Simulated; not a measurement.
**Molecular dynamics, with input and output: SiCl4 (part 1 of 4)**

The run: molecular dynamics of SiCl4. Method and program: RKS PBE0/STO-3G.

It belongs to a series of runs on one base structure; here: dynamics from the start.

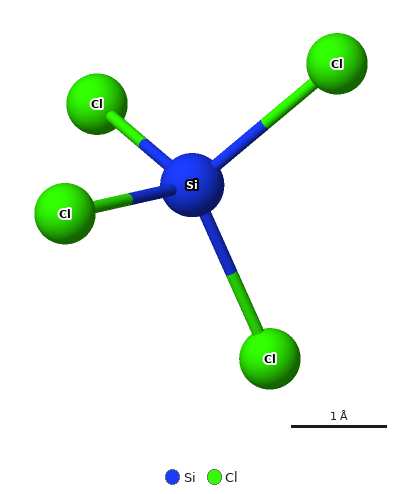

Fig. 1: The structure as given in the input (ball-and-stick view, seen at a tilt).

## Input file
```yaml
crystal:
  periodic: [false, false, false]
  atoms:
    - { symbol: Si, position_ang: [0.000487, 0.0, 0.00042] }
    - { symbol: Cl, position_ang: [0.000115, 0.0, 2.084416] }
    - { symbol: Cl, position_ang: [1.965384, 0.0, -0.694034] }
    - { symbol: Cl, position_ang: [-0.981893, 1.701499, -0.694351] }
    - { symbol: Cl, position_ang: [-0.981893, -1.701499, -0.694351] }
basis:
  gaussian: { orbitals: STO-3G }
hamiltonian:
  xc: pbe0
md:
  timestep: 2.0
  n_steps: 300
  ensemble: nve
  temperature: 2000.0
  initial_velocities: maxwell_boltzmann
  seed: 543278
```

Launch command:
```bash
dft run input.yaml --threads 1 --pin off --max-ram 2048MiB --backend cpu --events-out ev --progress --plain --runs-dir out
```

## What the program printed
```
Engine: dft, aarch64-unknown-linux-gnu
Functional definition: PBE0
  parameter a = 0.25
  parameter kappa = 0.804
  parameter beta = 0.06672455060314922
  exchange = (1 - a)*pbe_x(kappa = kappa, mu = beta*pi^2/3) + a*exact_x
  correlation = pbe_c(beta = beta)
553 factors; integrals over basis functions are off by at most 5.9e-6 eV
mean field evaluation 1: about -57312.7960 eV, gradient 3.8e1 eV
mean field evaluation 2: about -57312.0629 eV, gradient 4.3e1 eV
mean field evaluation 4: about -57319.1230 eV, gradient 7.4e-2 eV
mean field evaluation 8: about -57319.1345 eV, gradient 3.1e-4 eV
mean field -57319.13445355 eV, -2106.4393388633 hartree, gradient 2.6e-5 eV, S^2 0.000000; 0 other end points of the search recorded, 0 dependent functions left out
the calculation of the forces begins
reference -57319.13446836 eV, -2106.4393394074 hartree; 41, 41 occupied and 4, 4 virtual orbitals, 553 factors
md step     0: t =     0.00 fs  T =  2000.0 K  F+E_penalty+E_count = -57319.13445355 eV  E_kin = 0.775560 eV  conserved = -57318.35889356 eV  (18 SCF iters)
these checks for a lower state are left out or cut short: starts, cluster_reference, orbital_swaps, neighbouring_geometries, increment
553 factors; integrals over basis functions are off by at most 6.0e-6 eV
mean field evaluation 16: about -57319.1238 eV, gradient 1.7e-5 eV
mean field -57319.12384538 eV, -2106.4389490201 hartree, gradient 1.7e-5 eV, S^2 0.000000; 0 other end points of the search recorded, 0 dependent functions left out
the calculation of the forces begins
reference -57319.12386016 eV, -2106.4389495632 hartree; 41, 41 occupied and 4, 4 virtual orbitals, 553 factors
md step     1: t =     2.00 fs  T =  1972.7 K  F+E_penalty+E_count = -57319.12384538 eV  E_kin = 0.764982 eV  conserved = -57318.35886346 eV  (19 SCF iters)
[... from here on the SCF iterations and repeated set-up lines of each step are left out, up to the last step ...]
md step     2: t =     4.00 fs  T =  1892.2 K  F+E_penalty+E_count = -57319.09234173 eV  E_kin = 0.733748 eV  conserved = -57318.35859375 eV  (20 SCF iters)
md step     3: t =     6.00 fs  T =  1770.0 K  F+E_penalty+E_count = -57319.04447841 eV  E_kin = 0.686360 eV  conserved = -57318.35811835 eV  (20 SCF iters)
md step     4: t =     8.00 fs  T =  1625.6 K  F+E_penalty+E_count = -57318.98790551 eV  E_kin = 0.630360 eV  conserved = -57318.35754588 eV  (20 SCF iters)
md step     5: t =    10.00 fs  T =  1481.7 K  F+E_penalty+E_count = -57318.93163022 eV  E_kin = 0.574587 eV  conserved = -57318.35704351 eV  (20 SCF iters)
md step     6: t =    12.00 fs  T =  1358.3 K  F+E_penalty+E_count = -57318.88349951 eV  E_kin = 0.526736 eV  conserved = -57318.35676370 eV  (19 SCF iters)
md step     7: t =    14.00 fs  T =  1266.6 K  F+E_penalty+E_count = -57318.84791701 eV  E_kin = 0.491146 eV  conserved = -57318.35677107 eV  (19 SCF iters)
md step     8: t =    16.00 fs  T =  1206.4 K  F+E_penalty+E_count = -57318.82484065 eV  E_kin = 0.467821 eV  conserved = -57318.35701965 eV  (20 SCF iters)
md step     9: t =    18.00 fs  T =  1168.5 K  F+E_penalty+E_count = -57318.81048946 eV  E_kin = 0.453113 eV  conserved = -57318.35737601 eV  (19 SCF iters)
md step    10: t =    20.00 fs  T =  1138.9 K  F+E_penalty+E_count = -57318.79934266 eV  E_kin = 0.441652 eV  conserved = -57318.35769021 eV  (19 SCF iters)
md step    11: t =    22.00 fs  T =  1105.1 K  F+E_penalty+E_count = -57318.78640884 eV  E_kin = 0.428548 eV  conserved = -57318.35786054 eV  (19 SCF iters)
md step    12: t =    24.00 fs  T =  1059.8 K  F+E_penalty+E_count = -57318.76881602 eV  E_kin = 0.410960 eV  conserved = -57318.35785606 eV  (19 SCF iters)
md step    13: t =    26.00 fs  T =  1002.1 K  F+E_penalty+E_count = -57318.74631037 eV  E_kin = 0.388589 eV  conserved = -57318.35772140 eV  (20 SCF iters)
md step    14: t =    28.00 fs  T =   936.5 K  F+E_penalty+E_count = -57318.72070482 eV  E_kin = 0.363175 eV  conserved = -57318.35753015 eV  (19 SCF iters)
md step    15: t =    30.00 fs  T =   870.0 K  F+E_penalty+E_count = -57318.69474563 eV  E_kin = 0.337383 eV  conserved = -57318.35736250 eV  (20 SCF iters)
md step    16: t =    32.00 fs  T =   808.7 K  F+E_penalty+E_count = -57318.67086924 eV  E_kin = 0.313592 eV  conserved = -57318.35727676 eV  (20 SCF iters)
md step    17: t =    34.00 fs  T =   755.6 K  F+E_penalty+E_count = -57318.65030330 eV  E_kin = 0.293015 eV  conserved = -57318.35728838 eV  (20 SCF iters)
md step    18: t =    36.00 fs  T =   710.2 K  F+E_penalty+E_count = -57318.63277817 eV  E_kin = 0.275401 eV  conserved = -57318.35737739 eV  (20 SCF iters)
md step    19: t =    38.00 fs  T =   668.7 K  F+E_penalty+E_count = -57318.61682257 eV  E_kin = 0.259326 eV  conserved = -57318.35749689 eV  (20 SCF iters)
md step    20: t =    40.00 fs  T =   626.3 K  F+E_penalty+E_count = -57318.60045455 eV  E_kin = 0.242858 eV  conserved = -57318.35759694 eV  (20 SCF iters)
md step    21: t =    42.00 fs  T =   578.4 K  F+E_penalty+E_count = -57318.58194955 eV  E_kin = 0.224309 eV  conserved = -57318.35764052 eV  (20 SCF iters)
md step    22: t =    44.00 fs  T =   523.0 K  F+E_penalty+E_count = -57318.56043083 eV  E_kin = 0.202818 eV  conserved = -57318.35761320 eV  (20 SCF iters)
md step    23: t =    46.00 fs  T =   460.6 K  F+E_penalty+E_count = -57318.53614042 eV  E_kin = 0.178621 eV  conserved = -57318.35751898 eV  (20 SCF iters)
md step    24: t =    48.00 fs  T =   394.6 K  F+E_penalty+E_count = -57318.51040236 eV  E_kin = 0.153030 eV  conserved = -57318.35737199 eV  (21 SCF iters)
md step    25: t =    50.00 fs  T =   330.6 K  F+E_penalty+E_count = -57318.48538059 eV  E_kin = 0.128182 eV  conserved = -57318.35719849 eV  (20 SCF iters)
md step    26: t =    52.00 fs  T =   275.1 K  F+E_penalty+E_count = -57318.46371147 eV  E_kin = 0.106691 eV  conserved = -57318.35702063 eV  (21 SCF iters)
md step    27: t =    54.00 fs  T =   235.4 K  F+E_penalty+E_count = -57318.44813391 eV  E_kin = 0.091272 eV  conserved = -57318.35686150 eV  (20 SCF iters)
md step    28: t =    56.00 fs  T =   217.6 K  F+E_penalty+E_count = -57318.44113341 eV  E_kin = 0.084397 eV  conserved = -57318.35673690 eV  (20 SCF iters)
md step    29: t =    58.00 fs  T =   226.9 K  F+E_penalty+E_count = -57318.44465633 eV  E_kin = 0.087993 eV  conserved = -57318.35666323 eV  (20 SCF iters)
md step    30: t =    60.00 fs  T =   266.2 K  F+E_penalty+E_count = -57318.45987476 eV  E_kin = 0.103224 eV  conserved = -57318.35665056 eV  (20 SCF iters)
md step    31: t =    62.00 fs  T =   336.1 K  F+E_penalty+E_count = -57318.48702275 eV  E_kin = 0.130325 eV  conserved = -57318.35669769 eV  (20 SCF iters)
md step    32: t =    64.00 fs  T =   434.6 K  F+E_penalty+E_count = -57318.52532656 eV  E_kin = 0.168517 eV  conserved = -57318.35680911 eV  (20 SCF iters)
md step    33: t =    66.00 fs  T =   557.0 K  F+E_penalty+E_count = -57318.57298456 eV  E_kin = 0.216000 eV  conserved = -57318.35698416 eV  (20 SCF iters)
md step    34: t =    68.00 fs  T =   696.3 K  F+E_penalty+E_count = -57318.62723419 eV  E_kin = 0.270025 eV  conserved = -57318.35720927 eV  (20 SCF iters)
md step    35: t =    70.00 fs  T =   843.4 K  F+E_penalty+E_count = -57318.68452937 eV  E_kin = 0.327059 eV  conserved = -57318.35747083 eV  (20 SCF iters)
md step    36: t =    72.00 fs  T =   987.8 K  F+E_penalty+E_count = -57318.74079244 eV  E_kin = 0.383046 eV  conserved = -57318.35774676 eV  (20 SCF iters)
md step    37: t =    74.00 fs  T =  1118.6 K  F+E_penalty+E_count = -57318.79177822 eV  E_kin = 0.433770 eV  conserved = -57318.35800869 eV  (20 SCF iters)
md step    38: t =    76.00 fs  T =  1225.8 K  F+E_penalty+E_count = -57318.83354052 eV  E_kin = 0.475322 eV  conserved = -57318.35821862 eV  (19 SCF iters)
md step    39: t =    78.00 fs  T =  1301.4 K  F+E_penalty+E_count = -57318.86301334 eV  E_kin = 0.504673 eV  conserved = -57318.35833999 eV  (20 SCF iters)
md step    40: t =    80.00 fs  T =  1341.7 K  F+E_penalty+E_count = -57318.87861906 eV  E_kin = 0.520286 eV  conserved = -57318.35833319 eV  (20 SCF iters)
md step    41: t =    82.00 fs  T =  1347.8 K  F+E_penalty+E_count = -57318.88081529 eV  E_kin = 0.522635 eV  conserved = -57318.35818041 eV  (20 SCF iters)
md step    42: t =    84.00 fs  T =  1326.6 K  F+E_penalty+E_count = -57318.87232060 eV  E_kin = 0.514421 eV  conserved = -57318.35789924 eV  (20 SCF iters)
md step    43: t =    86.00 fs  T =  1290.0 K  F+E_penalty+E_count = -57318.85777900 eV  E_kin = 0.500223 eV  conserved = -57318.35755599 eV  (20 SCF iters)
md step    44: t =    88.00 fs  T =  1251.9 K  F+E_penalty+E_count = -57318.84272023 eV  E_kin = 0.485473 eV  conserved = -57318.35724755 eV  (20 SCF iters)
md step    45: t =    90.00 fs  T =  1224.8 K  F+E_penalty+E_count = -57318.83203229 eV  E_kin = 0.474959 eV  conserved = -57318.35707306 eV  (20 SCF iters)
md step    46: t =    92.00 fs  T =  1215.6 K  F+E_penalty+E_count = -57318.82847256 eV  E_kin = 0.471387 eV  conserved = -57318.35708514 eV  (20 SCF iters)
md step    47: t =    94.00 fs  T =  1224.1 K  F+E_penalty+E_count = -57318.83192920 eV  E_kin = 0.474679 eV  conserved = -57318.35725018 eV  (20 SCF iters)
md step    48: t =    96.00 fs  T =  1244.1 K  F+E_penalty+E_count = -57318.83989850 eV  E_kin = 0.482425 eV  conserved = -57318.35747369 eV  (20 SCF iters)
md step    49: t =    98.00 fs  T =  1266.9 K  F+E_penalty+E_count = -57318.84893306 eV  E_kin = 0.491288 eV  conserved = -57318.35764551 eV  (18 SCF iters)
md step    50: t =   100.00 fs  T =  1285.8 K  F+E_penalty+E_count = -57318.85631817 eV  E_kin = 0.498622 eV  conserved = -57318.35769574 eV  (18 SCF iters)
md step    51: t =   102.00 fs  T =  1298.4 K  F+E_penalty+E_count = -57318.86111837 eV  E_kin = 0.503485 eV  conserved = -57318.35763350 eV  (18 SCF iters)
md step    52: t =   104.00 fs  T =  1306.4 K  F+E_penalty+E_count = -57318.86410996 eV  E_kin = 0.506588 eV  conserved = -57318.35752228 eV  (20 SCF iters)
md step    53: t =   106.00 fs  T =  1313.6 K  F+E_penalty+E_count = -57318.86683035 eV  E_kin = 0.509387 eV  conserved = -57318.35744318 eV  (19 SCF iters)
md step    54: t =   108.00 fs  T =  1322.7 K  F+E_penalty+E_count = -57318.87037033 eV  E_kin = 0.512923 eV  conserved = -57318.35744714 eV  (19 SCF iters)
md step    55: t =   110.00 fs  T =  1333.4 K  F+E_penalty+E_count = -57318.87460100 eV  E_kin = 0.517065 eV  conserved = -57318.35753594 eV  (19 SCF iters)
md step    56: t =   112.00 fs  T =  1342.2 K  F+E_penalty+E_count = -57318.87813424 eV  E_kin = 0.520472 eV  conserved = -57318.35766264 eV  (20 SCF iters)
md step    57: t =   114.00 fs  T =  1343.9 K  F+E_penalty+E_count = -57318.87891736 eV  E_kin = 0.521136 eV  conserved = -57318.35778106 eV  (20 SCF iters)
md step    58: t =   116.00 fs  T =  1333.6 K  F+E_penalty+E_count = -57318.87498509 eV  E_kin = 0.517135 eV  conserved = -57318.35785026 eV  (19 SCF iters)
md step    59: t =   118.00 fs  T =  1308.0 K  F+E_penalty+E_count = -57318.86507267 eV  E_kin = 0.507216 eV  conserved = -57318.35785674 eV  (20 SCF iters)
md step    60: t =   120.00 fs  T =  1266.4 K  F+E_penalty+E_count = -57318.84887524 eV  E_kin = 0.491070 eV  conserved = -57318.35780501 eV  (20 SCF iters)
md step    61: t =   122.00 fs  T =  1210.2 K  F+E_penalty+E_count = -57318.82701772 eV  E_kin = 0.469309 eV  conserved = -57318.35770825 eV  (19 SCF iters)
md step    62: t =   124.00 fs  T =  1143.1 K  F+E_penalty+E_count = -57318.80086178 eV  E_kin = 0.443277 eV  conserved = -57318.35758464 eV  (19 SCF iters)
md step    63: t =   126.00 fs  T =  1069.7 K  F+E_penalty+E_count = -57318.77225814 eV  E_kin = 0.414812 eV  conserved = -57318.35744651 eV  (20 SCF iters)
md step    64: t =   128.00 fs  T =   995.5 K  F+E_penalty+E_count = -57318.74334059 eV  E_kin = 0.386037 eV  conserved = -57318.35730313 eV  (20 SCF iters)
md step    65: t =   130.00 fs  T =   926.3 K  F+E_penalty+E_count = -57318.71636603 eV  E_kin = 0.359203 eV  conserved = -57318.35716325 eV  (20 SCF iters)
md step    66: t =   132.00 fs  T =   867.9 K  F+E_penalty+E_count = -57318.69357563 eV  E_kin = 0.336543 eV  conserved = -57318.35703225 eV  (20 SCF iters)
md step    67: t =   134.00 fs  T =   825.6 K  F+E_penalty+E_count = -57318.67705722 eV  E_kin = 0.320136 eV  conserved = -57318.35692151 eV  (20 SCF iters)
md step    68: t =   136.00 fs  T =   803.8 K  F+E_penalty+E_count = -57318.66855611 eV  E_kin = 0.311707 eV  conserved = -57318.35684871 eV  (20 SCF iters)
md step    69: t =   138.00 fs  T =   805.6 K  F+E_penalty+E_count = -57318.66922946 eV  E_kin = 0.312401 eV  conserved = -57318.35682856 eV  (20 SCF iters)
md step    70: t =   140.00 fs  T =   831.7 K  F+E_penalty+E_count = -57318.67939732 eV  E_kin = 0.322523 eV  conserved = -57318.35687427 eV  (20 SCF iters)
md step    71: t =   142.00 fs  T =   880.3 K  F+E_penalty+E_count = -57318.69833985 eV  E_kin = 0.341349 eV  conserved = -57318.35699042 eV  (20 SCF iters)
md step    72: t =   144.00 fs  T =   946.6 K  F+E_penalty+E_count = -57318.72423420 eV  E_kin = 0.367067 eV  conserved = -57318.35716755 eV  (20 SCF iters)
md step    73: t =   146.00 fs  T =  1023.6 K  F+E_penalty+E_count = -57318.75430343 eV  E_kin = 0.396918 eV  conserved = -57318.35738538 eV  (20 SCF iters)
md step    74: t =   148.00 fs  T =  1102.6 K  F+E_penalty+E_count = -57318.78517208 eV  E_kin = 0.427562 eV  conserved = -57318.35760996 eV  (20 SCF iters)
md step    75: t =   150.00 fs  T =  1174.8 K  F+E_penalty+E_count = -57318.81338183 eV  E_kin = 0.455575 eV  conserved = -57318.35780713 eV  (20 SCF iters)
md step    76: t =   152.00 fs  T =  1232.6 K  F+E_penalty+E_count = -57318.83591454 eV  E_kin = 0.477961 eV  conserved = -57318.35795305 eV  (20 SCF iters)
md step    77: t =   154.00 fs  T =  1270.1 K  F+E_penalty+E_count = -57318.85056911 eV  E_kin = 0.492531 eV  conserved = -57318.35803832 eV  (20 SCF iters)
md step    78: t =   156.00 fs  T =  1284.3 K  F+E_penalty+E_count = -57318.85610029 eV  E_kin = 0.498028 eV  conserved = -57318.35807266 eV  (19 SCF iters)
md step    79: t =   158.00 fs  T =  1274.0 K  F+E_penalty+E_count = -57318.85210853 eV  E_kin = 0.494035 eV  conserved = -57318.35807393 eV  (20 SCF iters)
md step    80: t =   160.00 fs  T =  1239.8 K  F+E_penalty+E_count = -57318.83881250 eV  E_kin = 0.480764 eV  conserved = -57318.35804807 eV  (20 SCF iters)
md step    81: t =   162.00 fs  T =  1183.5 K  F+E_penalty+E_count = -57318.81691972 eV  E_kin = 0.458931 eV  conserved = -57318.35798829 eV  (20 SCF iters)
md step    82: t =   164.00 fs  T =  1108.4 K  F+E_penalty+E_count = -57318.78770170 eV  E_kin = 0.429822 eV  conserved = -57318.35788007 eV  (20 SCF iters)
md step    83: t =   166.00 fs  T =  1019.9 K  F+E_penalty+E_count = -57318.75321122 eV  E_kin = 0.395503 eV  conserved = -57318.35770826 eV  (20 SCF iters)
md step    84: t =   168.00 fs  T =   925.6 K  F+E_penalty+E_count = -57318.71642723 eV  E_kin = 0.358939 eV  conserved = -57318.35748840 eV  (20 SCF iters)
md step    85: t =   170.00 fs  T =   834.8 K  F+E_penalty+E_count = -57318.68098619 eV  E_kin = 0.323713 eV  conserved = -57318.35727311 eV  (20 SCF iters)
md step    86: t =   172.00 fs  T =   756.2 K  F+E_penalty+E_count = -57318.65036499 eV  E_kin = 0.293232 eV  conserved = -57318.35713326 eV  (20 SCF iters)
md step    87: t =   174.00 fs  T =   695.3 K  F+E_penalty+E_count = -57318.62676558 eV  E_kin = 0.269628 eV  conserved = -57318.35713738 eV  (20 SCF iters)
md step    88: t =   176.00 fs  T =   652.3 K  F+E_penalty+E_count = -57318.61021874 eV  E_kin = 0.252937 eV  conserved = -57318.35728127 eV  (20 SCF iters)
md step    89: t =   178.00 fs  T =   621.8 K  F+E_penalty+E_count = -57318.59862605 eV  E_kin = 0.241134 eV  conserved = -57318.35749156 eV  (18 SCF iters)
md step    90: t =   180.00 fs  T =   596.2 K  F+E_penalty+E_count = -57318.58886796 eV  E_kin = 0.231213 eV  conserved = -57318.35765508 eV  (19 SCF iters)
md step    91: t =   182.00 fs  T =   569.4 K  F+E_penalty+E_count = -57318.57849857 eV  E_kin = 0.220816 eV  conserved = -57318.35768267 eV  (19 SCF iters)
md step    92: t =   184.00 fs  T =   540.2 K  F+E_penalty+E_count = -57318.56705921 eV  E_kin = 0.209491 eV  conserved = -57318.35756866 eV  (20 SCF iters)
md step    93: t =   186.00 fs  T =   512.7 K  F+E_penalty+E_count = -57318.55619316 eV  E_kin = 0.198808 eV  conserved = -57318.35738550 eV  (20 SCF iters)
md step    94: t =   188.00 fs  T =   493.3 K  F+E_penalty+E_count = -57318.54854829 eV  E_kin = 0.191305 eV  conserved = -57318.35724297 eV  (20 SCF iters)
md step    95: t =   190.00 fs  T =   487.3 K  F+E_penalty+E_count = -57318.54617153 eV  E_kin = 0.188959 eV  conserved = -57318.35721209 eV  (20 SCF iters)
md step    96: t =   192.00 fs  T =   495.4 K  F+E_penalty+E_count = -57318.54941379 eV  E_kin = 0.192117 eV  conserved = -57318.35729711 eV  (20 SCF iters)
```

Run time: the PBE0/STO-3G dynamics run behind this (5 atoms in its input) needed 8.8 min of wall time on one thread of Arm Neoverse V1, with a peak memory of 0.12 GiB. The host was shared with other jobs. The program was a development build.
